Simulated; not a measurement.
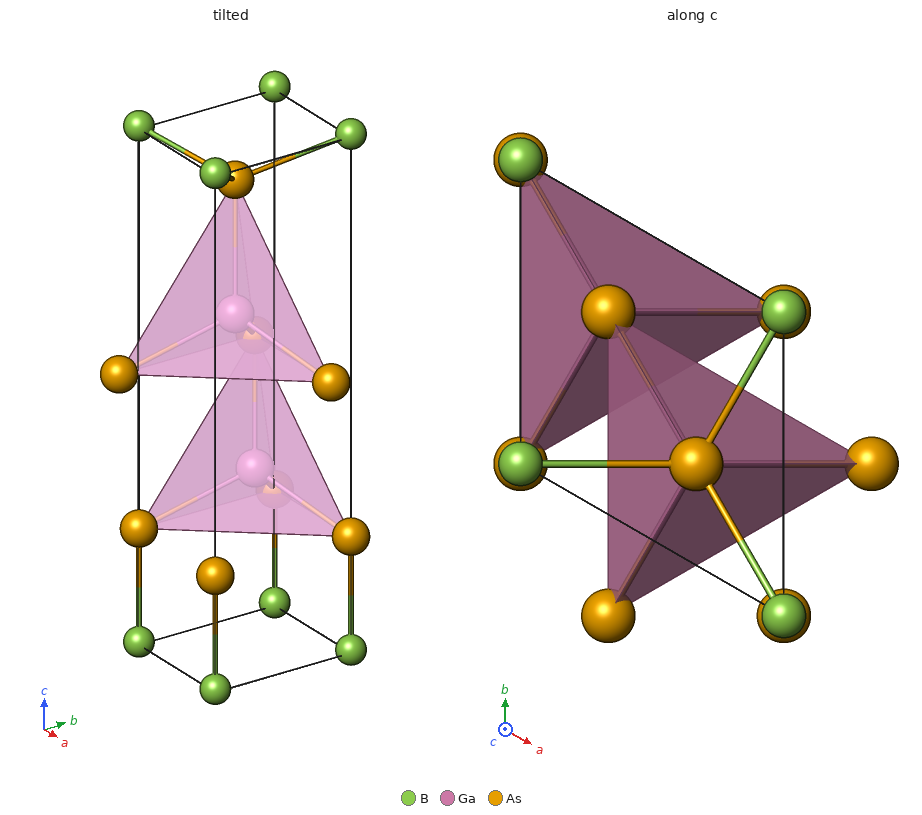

An orthographic polyhedral view of the structure, slightly off an axis and along the c axis. The wireframe shows the conventional unit cell. Some neighbours outside the box are added.

Ga$_{2}$BAs$_{3}$, space group P3m1 (No. 156), a = 3.809 Å, b = 3.809 Å, c = 9.414 Å, α = 90.00°, β = 90.00°, γ = 120.00°. The structure comes from a structure type filled with these elements by a generator (whether the compound takes this form wasn't checked). Earlier steps of the study, as a rule a relaxation of our own, may have changed the cell and positions, so they can lie some per cent off the listed ones. A calculation with the program used it as input.

This one geometry was computed with an electronic-structure code (DFT, plane waves, PAW) at three levels of theory: r2SCAN, PBE and HSE06. It was relaxed beforehand with r2SCAN.

Question: Which level gives the highest pressure at this volume, and what does that say about its equilibrium volume?

Answer: Highest: PBE (2.6 GPa), which points to the largest equilibrium volume. Lowest, with the smallest volume: r2SCAN (0.0 GPa) and HSE06 (0.2 GPa). Levels within 0.5 GPa of each other can't be told apart.

Question: How does the band gap change with the level of theory?

Answer: PBE: a gap of 0.12 eV, direct; r2SCAN: a gap of 0.34 eV, direct; HSE06: a gap of 0.78 eV, direct.

Question: Collect the results in a table.

Answer:
| level | cutoff (eV) | k-mesh of the run's cell | gap (eV) | pressure (GPa) |
| --- | --- | --- | --- | --- |
| r2SCAN | 500 | 12×12×4 | 0.34 | 0.0 |
| PBE | 420 | 12×12×4 | 0.12 | 2.6 |
| HSE06 | 420 | 6×6×2 | 0.78 | 0.2 |

Gaps are taken on the k-mesh, the band path or extra points of each run.

Wall times with 6 atoms in the input: PBE band structure, 13 s; r2SCAN single point, 23 s; HSE06 single point, 84 s. They ran on 4 threads of Arm Neoverse V2. Launch command: `dft run input.yaml --threads 4 --pin off --max-ram 6451MiB --backend cpu --events-out ev --progress --plain --runs-dir out`. The times give a sense of scale, and aren't a controlled comparison. The hosts were shared with other jobs. The program was a development build.
